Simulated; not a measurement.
**Ca7Y: one candidate of a structure search**

Aim: relax a trial structure of Ca7Y and see where it ends, then test the end with a random kick.

Method: DFT PBE, scalar-relativistic, plane waves, PAW.

1 further run of the same task is left out (it didn't finish).

**1. The system as given**

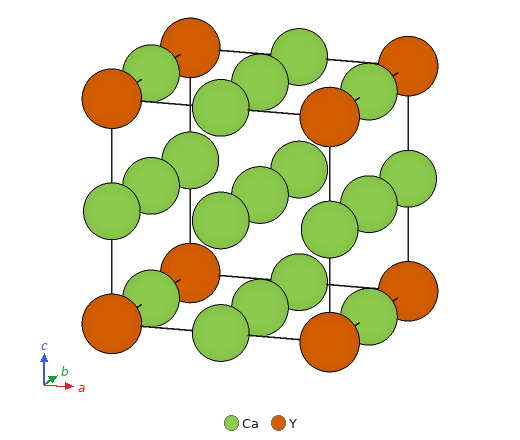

The starting structure, seen slightly off an axis (calcium green, yttrium orange). Atoms on the faces are drawn again on the opposite ones.

Coordinates:

```
CELL_PARAMETERS angstrom
7.04000 0.00000 0.00000
0.00000 7.04000 0.00000
0.00000 0.00000 7.04000
ATOMIC_POSITIONS crystal
Ca 0.50000 0.50000 0.00000
Ca 0.00000 0.50000 0.50000
Ca 0.50000 0.00000 0.50000
Ca 0.50000 0.50000 0.50000
Ca 0.50000 0.00000 0.00000
Ca 0.00000 0.50000 0.00000
Ca 0.00000 0.00000 0.50000
Y 0.00000 0.00000 0.00000
```

The cell is invented: 4-, 6-connected net of one element, guests in its cages (Pm-3m, No. 221). Lengths come from tabulated atomic sizes and are only a guess.

**2. A first look at the guess**

Contents of input.yaml:

```yaml
crystal:
  lattice:
    - [7.04, 0.0, 0.0]
    - [0.0, 7.04, 0.0]
    - [0.0, 0.0, 7.04]
  atoms:
    - { symbol: Ca, position: [0.5, 0.5, 0.0] }
    - { symbol: Ca, position: [0.0, 0.5, 0.5] }
    - { symbol: Ca, position: [0.5, 0.0, 0.5] }
    - { symbol: Ca, position: [0.5, 0.5, 0.5] }
    - { symbol: Ca, position: [0.5, 0.0, 0.0] }
    - { symbol: Ca, position: [0.0, 0.5, 0.0] }
    - { symbol: Ca, position: [0.0, 0.0, 0.5] }
    - { symbol: "Y", position: [0.0, 0.0, 0.0] }
basis:
  ecutwfc: 420
kpoints:
  mp_grid: { grid: [4, 4, 4] }
hamiltonian:
  xc: pbe
scf:
  occupations: { method: gaussian, width: 0.1 }
  lower_state_search: "off"
output:
  forces: true
  stress: true
  eigenvalues: true
```

On the command line:

```console
$ dft run input.yaml --threads 1 --pin off --max-ram 2560MiB --backend cpu --events-out ev --progress --plain --runs-dir out
```

The log of the run (excerpt; [...] marks lines left out):

```text
Warning: RAYON_NUM_THREADS=1 ignored (pool sized by the plan → 1); use --threads N
[...]
Pseudopotentials: kind: paw
Pseudopotential: Ca, paw, valence charge 10, recommended cutoff 420 eV (normal), Ca.paw
Pseudopotential: Y, paw, valence charge 11, recommended cutoff 420 eV (normal), Y.paw
Functional definition: PBE
[...]
Crystal: 8 atoms, lattice volume = 348.914 Å³
Basis set: ecut = 420 eV, 6859 PW (Γ), exchange–correlation on 96×96×96 points (8 copies of the dense FFT grid, shifted against one another)
Bands: 49, of which v1, the nominal top of the filled ones, is band 41 counted from 1 (40 counted from 0)
Symmetry: 48 space group operations
Space group: Pm-3m (ITA 221), of the structure as read, at distance tolerance 7.0e-5 Å
[...]
Entropy (-TS):   -0.028177 eV (-3.522 meV/atom)
Fermi energy:    4.871490 eV
[...]
--- Forces (eV/Å), atoms counted from 1 ---
  atom   1  Ca     0.00000000     0.00000000     0.00000000
  atom   2  Ca     0.00000000    -0.00000000     0.00000000
  atom   3  Ca     0.00000000    -0.00000000    -0.00000000
  atom   4  Ca     0.00000000     0.00000000     0.00000000
  atom   5  Ca     0.00000000    -0.00000000     0.00000000
  atom   6  Ca     0.00000000    -0.00000000     0.00000000
  atom   7  Ca     0.00000000    -0.00000000    -0.00000000
  atom   8  Y     -0.00000000    -0.00000000     0.00000000
[...]
--- Stress (GPa, compression-positive) ---
       -0.552510       0.000000       0.000000
        0.000000      -0.552510       0.000000
        0.000000       0.000000      -0.552510
  P = ⅓ Tr σ = -0.5525 GPa (-5.525 kbar)
--- Band table (eV; the first three rows and the last of 10) ---
[...]
```

Run time: 8 s. Hardware: 1 thread of Arm Neoverse V2, shared host; peak memory 0.51 GiB.

The probe gives pressure -0.6 GPa, largest force 0.00 eV/Å, gap on this mesh none (metal). The relaxation goes to the converged mesh at once.

**3. Relaxation on the finer mesh**

input.yaml: that of step 2 with these lines changed.

```diff
@@ -17,3 +17,3 @@
 kpoints:
-  mp_grid: { grid: [4, 4, 4] }
+  mp_grid: { grid: [6, 6, 6] }
 hamiltonian:
@@ -22,3 +22,2 @@
   occupations: { method: gaussian, width: 0.1 }
-  lower_state_search: "off"
 output:
@@ -27 +26,6 @@
   eigenvalues: true
+relax:
+  adjacent_minimum: "off"
+  f_tol: 0.01
+  max_steps: 80
+  cell: { stress_tol: 0.05 }
```

On the command line:

```console
$ dft run input.yaml --threads 1 --pin off --max-ram 2560MiB --backend cpu --events-out ev --progress --plain --runs-dir out
```

The log of the run:

```text
Warning: RAYON_NUM_THREADS=1 ignored (pool sized by the plan → 1); use --threads N
Engine: dft, aarch64-unknown-linux-gnu
[... 4 set-up lines as earlier in the session ...]
  parameter kappa = 0.804
  parameter beta = 0.06672455060314922
  exchange = pbe_x(kappa = kappa, mu = beta*pi^2/3)
  correlation = pbe_c(beta = beta)
Crystal: 8 atoms, lattice volume = 348.914 Å³
Basis set: ecut = 420 eV, 6859 PW (Γ), exchange–correlation on 96×96×96 points (8 copies of the dense FFT grid, shifted against one another)
Bands: 49, of which v1, the nominal top of the filled ones, is band 41 counted from 1 (40 counted from 0)
[... 2 set-up lines as earlier in the session ...]
k-points: 20 of 216
Non-local potential: Ca, projectors of the file, l = 0: 3, l = 1: 2, l = 2: 2
Non-local potential: Y, projectors of the file, l = 0: 3, l = 1: 2, l = 2: 2, l = 3: 1
PAW form: soft (Blöchl's): semilocal exchange-correlation on the pseudo side does not see the compensation charge
PAW one-centre angular grid: Ca, 110 points (default); XC on 64 Gauss nodes
PAW one-centre angular grid: Y, 590 points (default); XC on 64 Gauss nodes
Initial density: superposition of atomic densities (neutral atoms: chi_scale 0, normalization atom), corrected by the library's trained network
Initial wavefunctions: pseudopotential atomic-orbital guess
Functional: x = pbe(κ = 0.804, μ = 0.2195149727645171), c = pbe(β = 0.06672455060314922)
SCF iter   1: F=—  HF=-16562.899084 eV  |F-HF|=—  |Δ(HF+E_count)|=         —  Δρ=2.79e-3  dr2=1.89e-1  ethr=1.77e-3  ⟨swp⟩=12.4  Hψ=4634  notcnv=0
preconditioner: auto → Kerker (q_TF=auto, 2.139 Å⁻¹)  [metal: Δε(μ)=0.022 eV  Ē_g=1.901 eV  σ=0.100 eV  W_gap=0.12  n_scr=56 (ndim 8)  ℏωp=8.2 eV  f_vac=0.000  D(μ)=9.12/eV (n_scr^D=56)]
SCF iter   2: F=—  HF=-16562.890799 eV  |F-HF|=—  |Δ(HF+E_count)|=   8.29e-3  Δρ=1.48e-3  dr2=2.15e-2  ethr=2.34e-4  ⟨swp⟩=1.9  Hψ=1175  notcnv=0  defer=5
SCF iter   3: F=—  HF=-16562.889590 eV  |F-HF|=—  |Δ(HF+E_count)|=   1.21e-3  Δρ=8.21e-4  dr2=6.72e-3  ethr=2.66e-5  ⟨swp⟩=2.0  Hψ=1058  notcnv=0  defer=5
SCF iter   4: F=—  HF=-16562.888692 eV  |F-HF|=—  |Δ(HF+E_count)|=   8.98e-4  Δρ=1.83e-4  dr2=3.17e-4  ethr=8.29e-6  ⟨swp⟩=2.0  Hψ=1112  notcnv=0  defer=5
SCF iter   5: F=—  HF=-16562.888690 eV  |F-HF|=—  |Δ(HF+E_count)|=   1.85e-6  Δρ=6.40e-5  dr2=9.80e-5  ethr=3.91e-7  ⟨swp⟩=2.4  Hψ=1163  notcnv=0  defer=5
SCF iter   6: F=—  HF=-16562.888793 eV  |F-HF|=—  |Δ(HF+E_count)|=   1.03e-4  Δρ=2.13e-5  dr2=1.26e-5  ethr=1.21e-7  ⟨swp⟩=1.8  Hψ=1027  notcnv=0  defer=24
SCF iter   7: F=-16562.888792 eV  HF=-16562.888792 eV  |F-HF|=5.13e-8  |Δ(HF+E_count)|=   6.32e-7  Δρ=2.97e-6  dr2=8.98e-8  ethr=1.23e-10  ⟨swp⟩=16.9  Hψ=5435  notcnv=0
SCF 1 converged in 7 iterations: F = -16562.888792 eV  dr2 = 8.98e-8
relax step   1: F+E_penalty+E_count = -16562.88879232 eV  Δ(F+E_penalty+E_count) = +0.000e0 eV  max|allowed force component| = 1.061e-28 eV/Å  Δτ_max = 0.0000 Å  P = -0.587 GPa  Ω = 348.914 Å³  (7 SCF iters, dr2 threshold 1.00e-7 eV, accepted)
Crystal: 8 atoms, lattice volume = 341.171 Å³
Basis set: ecut = 420 eV, 6667 PW (Γ), exchange–correlation on 96×96×96 points (8 copies of the dense FFT grid, shifted against one another)
Initial density: handed on by an earlier stage of this run
Initial wavefunctions: those handed on with the density
iter 1 solved again at ethr=1.48e-6 eV; its pass at ethr=3.10e-3 eV (dr2=1.19e-3 eV) is discarded
SCF iter   1: F=—  HF=-16562.911028 eV  |F-HF|=—  |Δ(HF+E_count)|=         —  Δρ=4.09e-4  dr2=1.56e-3  ethr=1.48e-6  ⟨swp⟩=3.0  Hψ=4891  notcnv=0
preconditioner: auto → Kerker (q_TF=auto, 2.147 Å⁻¹)  [metal: Δε(μ)=0.015 eV  Ē_g=1.907 eV  σ=0.100 eV  W_gap=0.08  n_scr=56 (ndim 8)  ℏωp=8.3 eV  f_vac=0.000  D(μ)=9.40/eV (n_scr^D=80)]
SCF iter   2: F=—  HF=-16562.911003 eV  |F-HF|=—  |Δ(HF+E_count)|=   2.49e-5  Δρ=2.30e-4  dr2=1.79e-4  ethr=1.48e-6  ⟨swp⟩=2.0  Hψ=1079  notcnv=0
SCF iter   3: F=—  HF=-16562.911241 eV  |F-HF|=—  |Δ(HF+E_count)|=   2.38e-4  Δρ=1.26e-4  dr2=5.84e-5  ethr=2.21e-7  ⟨swp⟩=1.8  Hψ=1022  notcnv=0
SCF iter   4: F=—  HF=-16562.911281 eV  |F-HF|=—  |Δ(HF+E_count)|=   3.94e-5  Δρ=1.87e-5  dr2=2.61e-6  ethr=7.21e-8  ⟨swp⟩=2.0  Hψ=1164  notcnv=0
SCF iter   5: F=-16562.911281 eV  HF=-16562.911281 eV  |F-HF|=1.49e-7  |Δ(HF+E_count)|=   4.38e-8  Δρ=5.63e-6  dr2=2.94e-7  ethr=9.88e-10  ⟨swp⟩=9.6  Hψ=3946  notcnv=0
SCF 2 converged in 5 iterations: F = -16562.911281 eV  dr2 = 2.94e-7
relax step   2: F+E_penalty+E_count = -16562.91128072 eV  Δ(F+E_penalty+E_count) = -2.249e-2 eV  max|allowed force component| = 1.650e-29 eV/Å  Δτ_max = 0.0000 Å  P = -0.329 GPa  Ω = 341.171 Å³  energy of the carried Pulay correction = +2.680e-4 eV  (5 SCF iters, dr2 threshold 8.00e-7 eV, accepted)
Crystal: 8 atoms, lattice volume = 331.810 Å³
Basis set: ecut = 420 eV, 6451 PW (Γ), exchange–correlation on 96×96×96 points (8 copies of the dense FFT grid, shifted against one another)
iter 1 solved again at ethr=2.50e-6 eV; its pass at ethr=3.10e-3 eV (dr2=2.03e-3 eV) is discarded
SCF iter   1: F=—  HF=-16562.920497 eV  |F-HF|=—  |Δ(HF+E_count)|=         —  Δρ=5.24e-4  dr2=2.56e-3  ethr=2.50e-6  ⟨swp⟩=3.0  Hψ=4882  notcnv=0
preconditioner: auto → Kerker (q_TF=auto, 2.157 Å⁻¹)  [metal: Δε(μ)=0.011 eV  Ē_g=1.922 eV  σ=0.100 eV  W_gap=0.06  n_scr=56 (ndim 8)  ℏωp=8.4 eV  f_vac=0.000  D(μ)=9.27/eV (n_scr^D=80)]
SCF iter   2: F=—  HF=-16562.920465 eV  |F-HF|=—  |Δ(HF+E_count)|=   3.20e-5  Δρ=2.90e-4  dr2=2.65e-4  ethr=2.50e-6  ⟨swp⟩=2.0  Hψ=1078  notcnv=0
SCF iter   3: F=—  HF=-16562.920784 eV  |F-HF|=—  |Δ(HF+E_count)|=   3.19e-4  Δρ=1.57e-4  dr2=8.58e-5  ethr=3.27e-7  ⟨swp⟩=1.8  Hψ=1036  notcnv=0
SCF iter   4: F=—  HF=-16562.920844 eV  |F-HF|=—  |Δ(HF+E_count)|=   5.99e-5  Δρ=2.28e-5  dr2=3.46e-6  ethr=1.06e-7  ⟨swp⟩=2.0  Hψ=1161  notcnv=0
SCF iter   5: F=—  HF=-16562.920844 eV  |F-HF|=—  |Δ(HF+E_count)|=   4.53e-8  Δρ=6.98e-6  dr2=4.12e-7  ethr=4.28e-9  ⟨swp⟩=2.0  Hψ=1103  notcnv=0
SCF iter   6: F=-16562.920844 eV  HF=-16562.920844 eV  |F-HF|=1.95e-9  |Δ(HF+E_count)|=   1.03e-7  Δρ=1.49e-6  dr2=1.15e-8  ethr=3.33e-10  ⟨swp⟩=8.3  Hψ=3802  notcnv=0
SCF 3 converged in 6 iterations: F = -16562.920844 eV  dr2 = 1.15e-8
relax step   3: F+E_penalty+E_count = -16562.92084381 eV  Δ(F+E_penalty+E_count) = -9.563e-3 eV  max|allowed force component| = 1.058e-28 eV/Å  Δτ_max = 0.0000 Å  P = +0.019 GPa  Ω = 331.810 Å³  energy of the carried Pulay correction = +6.001e-4 eV  (6 SCF iters, dr2 threshold 2.70e-7 eV, accepted)
Initial wavefunctions: pseudopotential atomic-orbital guess (no wavefunctions were taken with the density)
iter 1 solved again at ethr=2.20e-6 eV; its pass at ethr=3.10e-3 eV (dr2=1.78e-3 eV) is discarded
SCF iter   1: F=—  HF=-16562.920027 eV  |F-HF|=—  |Δ(HF+E_count)|=         —  Δρ=4.58e-5  dr2=9.05e-7  ethr=2.20e-6  ⟨swp⟩=7.2  Hψ=7609  notcnv=0
eigensolver tolerance schedule: the retry pair's looser diagonalisation over-reported the residual by 1963.60 of it (diagonalisation noise at an unbounded share of the residual, at the tolerance the schedule requests for it); recorded, not acted on — ethr = c·dr2/N_el stays at c = 1.0e-1
preconditioner: auto → Kerker (q_TF=auto, 2.157 Å⁻¹)  [metal: Δε(μ)=0.012 eV  Ē_g=1.922 eV  σ=0.100 eV  W_gap=0.07  n_scr=56 (ndim 8)  ℏωp=8.4 eV  f_vac=0.000  D(μ)=9.27/eV (n_scr^D=80)]
SCF iter   2: F=—  HF=-16562.920251 eV  |F-HF|=—  |Δ(HF+E_count)|=   2.24e-4  Δρ=2.38e-5  dr2=2.44e-7  ethr=1.12e-9  ⟨swp⟩=3.8  Hψ=2015  notcnv=0
SCF iter   3: F=—  HF=-16562.920251 eV  |F-HF|=—  |Δ(HF+E_count)|=   1.54e-7  Δρ=1.25e-6  dr2=1.38e-8  ethr=3.02e-10  ⟨swp⟩=2.2  Hψ=1709  notcnv=0
SCF iter   4: F=—  HF=-16562.920251 eV  |F-HF|=—  |Δ(HF+E_count)|=  6.69e-10  Δρ=2.22e-7  dr2=2.82e-10  ethr=1.70e-11  ⟨swp⟩=2.0  Hψ=1099  notcnv=0
SCF iter   5: F=—  HF=-16562.920251 eV  |F-HF|=—  |Δ(HF+E_count)|=  6.18e-11  Δρ=1.09e-7  dr2=8.81e-11  ethr=1.00e-12  ⟨swp⟩=8.7  Hψ=3593  notcnv=0
SCF iter   6: F=-16562.920251 eV  HF=-16562.920251 eV  |F-HF|=0.00e0  |Δ(HF+E_count)|=  3.64e-12  Δρ=3.09e-8  dr2=1.17e-11  ethr=1.00e-12  ⟨swp⟩=4.4  Hψ=2858  notcnv=0
SCF 4 converged in 6 iterations: F = -16562.920251 eV  dr2 = 1.17e-11
relax step   4: F+E_penalty+E_count = -16562.92025148 eV  Δ(F+E_penalty+E_count) = +5.923e-4 eV  max|allowed force component| = 1.053e-28 eV/Å  Δτ_max = 0.0000 Å  P = +0.019 GPa  Ω = 331.810 Å³  stress off target by 1.90e-2 GPa  SCF on the basis re-selected at this cell (its energy is not comparable with the rows above)  (6 SCF iters)
basis re-selected at this cell: Δ(F+E_penalty+E_count) = +5.923e-4 eV, ΔP = -0.000 GPa vs the last step (what re-selecting the basis moved, of the pressure what is left beyond the Pulay correction that the steps carried, after the strain that the cell walked since its last selection, with what the two solves' SCF thresholds leave and, on support functions, any second-order correction that the steps lacked; it is no measure of the basis error at this ecutwfc). This SCF's stress stands 1.90e-2 GPa from its target on what of the cell is left free (relax.cell.stress_tol is 5.00e-2 GPa) and its largest allowed force component is 1.05e-28 eV/Å (relax.f_tol is 1.00e-2 eV/Å): within both
SCF converged after 6 iterations
Free energy (F): -16562.920251 eV
Harris-Foulkes:  -16562.920251 eV  (|F-HF|=0.00e0)
Internal energy: -16562.873899 eV  (E = F + TS)
E sigma→0 (E₀):  -16562.897075 eV
Entropy (-TS):   -0.046353 eV (-5.794 meV/atom)
Fermi energy:    5.250384 eV
--- Per-component energies (eV) ---
  E_band       = -1386.384990
  E_kinetic    = 2235.214400
  E_local      = -6761.565327  (includes V_loc(G=0)·N_el)
  E_nonlocal   = 497.035803
  E_hartree    = 2265.664278
  E_xc         = -1123.662671
  E_vxc        = -1383.541634  (∫ρ·V_xc dr)
  E_paw        = -8833.402645  (= ΣΔE_a)
  E_vpaw       = -504.856862  (= ΣTr[D̂ρ^β])
  E_aug_tail   = -0.000041  (compensation charges beyond the density's cutoff)
  E_ewald      = -4842.157696
  E_smearing   = -0.046353  (= −TS)
  E_closure    = -0.000000  (closes the sum)
  Σ components = -16562.920251   (vs F -16562.920251, Δ=0.00e0)
--- Forces (eV/Å), atoms counted from 1 ---
  atom   1  Ca    -0.00000000     0.00000000    -0.00000000
  atom   2  Ca     0.00000000     0.00000000     0.00000000
  atom   3  Ca    -0.00000000    -0.00000000     0.00000000
  atom   4  Ca    -0.00000000    -0.00000000    -0.00000000
  atom   5  Ca     0.00000000     0.00000000     0.00000000
  atom   6  Ca     0.00000000    -0.00000000    -0.00000000
  atom   7  Ca    -0.00000000     0.00000000    -0.00000000
  atom   8  Y     -0.00000000    -0.00000000    -0.00000000
  max |Σ_I F_I| component: 9.99e-29 eV/Å
--- Stress (GPa, compression-positive) ---
        0.019000       0.000000      -0.000000
        0.000000       0.019000      -0.000000
       -0.000000      -0.000000       0.019000
  P = ⅓ Tr σ = 0.0190 GPa (0.190 kbar)
--- Band table (eV; the first three rows and the last of 20) ---
  k-point 0: bands = ["-38.4725", "-37.0040", "-36.9610", "-36.9610", "-36.9548", "-36.7290", "-36.7290", "-36.7277", "-18.4620", "-18.4620", "-18.4620", "-18.1070", "-18.1070", "-18.1070", "-18.0086", "-18.0086", "-18.0086", "-18.0058", "-18.0058", "-18.0058", "-17.8720", "-17.8720", "-17.8720", "-17.7007", "-17.7007", "-17.7007", "-17.6972", "-17.6972", "-17.6972", "-17.6834", "-17.6834", "-17.6834", "1.2825", "3.9181", "3.9617", "3.9617", "4.6151", "4.6151", "4.6151", "4.7683", "4.7683", "4.7683", "5.6166", "5.6166", "5.7271", "5.7271", "5.7271", "6.1611", "6.1674"]
  k-point 1: bands = ["-38.4725", "-37.0034", "-36.9611", "-36.9609", "-36.9552", "-36.7291", "-36.7290", "-36.7279", "-18.4619", "-18.4619", "-18.4552", "-18.1064", "-18.1064", "-18.0919", "-18.0087", "-18.0087", "-18.0062", "-18.0062", "-17.9980", "-17.9954", "-17.8875", "-17.8719", "-17.8719", "-17.7108", "-17.7085", "-17.7005", "-17.7005", "-17.6972", "-17.6972", "-17.6923", "-17.6840", "-17.6840", "1.3853", "3.4687", "4.0589", "4.0667", "4.6187", "4.6187", "4.6672", "4.7810", "4.7810", "5.1691", "5.5689", "5.6338", "5.7065", "5.7982", "5.7982", "6.0079", "6.0864"]
  k-point 2: bands = ["-38.4725", "-37.0022", "-36.9614", "-36.9606", "-36.9559", "-36.7294", "-36.7289", "-36.7283", "-18.4616", "-18.4616", "-18.4412", "-18.1054", "-18.1054", "-18.0512", "-18.0090", "-18.0090", "-18.0069", "-18.0069", "-17.9736", "-17.9722", "-17.9289", "-17.8716", "-17.8716", "-17.7341", "-17.7339", "-17.7102", "-17.7000", "-17.7000", "-17.6971", "-17.6971", "-17.6851", "-17.6851", "1.6855", "2.7787", "4.3590", "4.4100", "4.6259", "4.6259", "4.8066", "4.8066", "4.8105", "5.3109", "5.4126", "5.4513", "5.6218", "5.9920", "6.0049", "6.0049", "6.0053"]
  k-point 19: bands = ["-38.4723", "-36.9960", "-36.9607", "-36.9607", "-36.9607", "-36.7297", "-36.7297", "-36.7297", "-18.4333", "-18.4333", "-18.4333", "-18.0016", "-18.0016", "-18.0016", "-17.9806", "-17.9718", "-17.9718", "-17.9626", "-17.9626", "-17.9626", "-17.9568", "-17.9568", "-17.9568", "-17.7526", "-17.7526", "-17.7526", "-17.7465", "-17.7465", "-17.7465", "-17.7265", "-17.7178", "-17.7178", "3.5660", "3.6612", "3.6612", "3.6612", "3.6952", "3.7845", "3.7845", "3.7845", "6.0560", "6.0560", "6.4425", "6.4425", "6.4425", "6.7538", "6.7538", "6.7772", "6.7772"]
--- Relaxed structure (3 steps of the walk, 3 accepted, 1 SCFs on fresh bases) ---
  F+E_penalty+E_count = -16562.92025148 eV   max|allowed force component| = 1.053e-28 eV/Å   (the final SCF, on the basis selected at the relaxed cell)
  cell:  # Å, volume = 331.8096 Å³
    - [6.923031829203396, 1.0432120532097526e-33, -5.135813185032629e-34]
    - [1.6049416203226965e-35, 6.923031829203396, 0.0]
    - [-5.135813185032629e-34, 0.0, 6.923031829203396]
  atoms:
    - { symbol: Ca, position: [0.49999999999999994, 0.49999999999999994, -1.4098833845736332e-46] }
    - { symbol: Ca, position: [2.0734774067953235e-46, 0.49999999999999994, 0.49999999999999994] }
    - { symbol: Ca, position: [0.49999999999999994, -5.132777349261053e-47, 0.49999999999999994] }
    - { symbol: Ca, position: [0.49999999999999994, 0.49999999999999994, 0.49999999999999994] }
    - { symbol: Ca, position: [0.49999999999999994, 2.306489034221161e-46, -2.4878093921538157e-47] }
    - { symbol: Ca, position: [3.0686562894289955e-46, 0.49999999999999994, -4.1468349441430417e-47] }
    - { symbol: Ca, position: [5.390912964961757e-46, -8.449176198691448e-47, 0.49999999999999994] }
    - { symbol: Y, position: [7.381366200574613e-46, -1.0107910176348667e-46, -4.146834944143042e-47] }
```

Run time: 62 s. Hardware: 1 thread of Arm Neoverse V2, shared host; peak memory 0.6 GiB.

Step by step:

| step | E - E(step 1) (eV/cell) | largest force component (eV/Å) | pressure (GPa) | volume (Å³) |
| --- | --- | --- | --- | --- |
| 1 | 0.0000 | 0.0000 | -0.59 | 348.91 |
| 2 | -0.0225 | 0.0000 | -0.33 | 341.17 |
| 3 | -0.0321 | 0.0000 | 0.02 | 331.81 |
| 4 | -0.0315 | 0.0000 | 0.02 | 331.81 |

Step 1 is the start. Step 4 repeats the geometry before it on a plane-wave basis chosen anew for that cell, so its energy need not be comparable with the rows above.

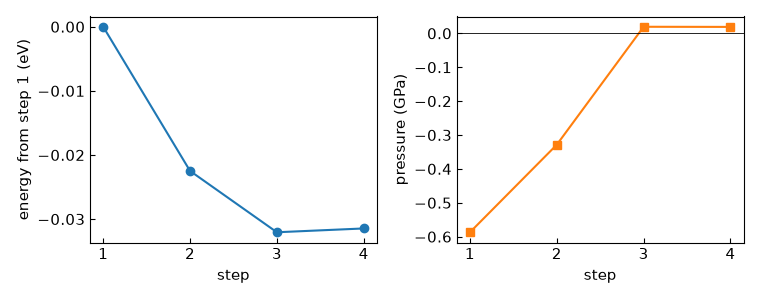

Energy and pressure along the relaxation.

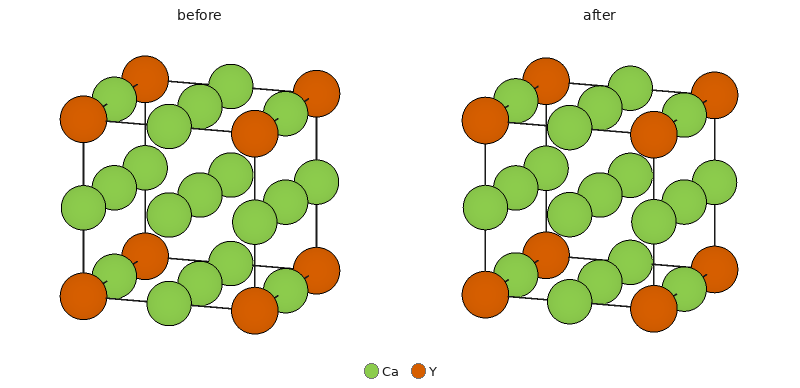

Before and after, at one scale.

|  | before | after | change |
| --- | --- | --- | --- |
| a (Å) | 7.040 | 6.923 | -1.7 % |
| b (Å) | 7.040 | 6.923 | -1.7 % |
| c (Å) | 7.040 | 6.923 | -1.7 % |
| volume (Å³/atom) | 43.61 | 41.48 | -4.9 % |
| shortest distance (Å) | 3.520 | 3.462 | -1.7 % |
| space group (0.01 Å) | Pm-3m | Pm-3m | same |

Forces and stress were held to the start's 48 operations: a distortion of lower symmetry was not tested.

[end of part 1 of 4]
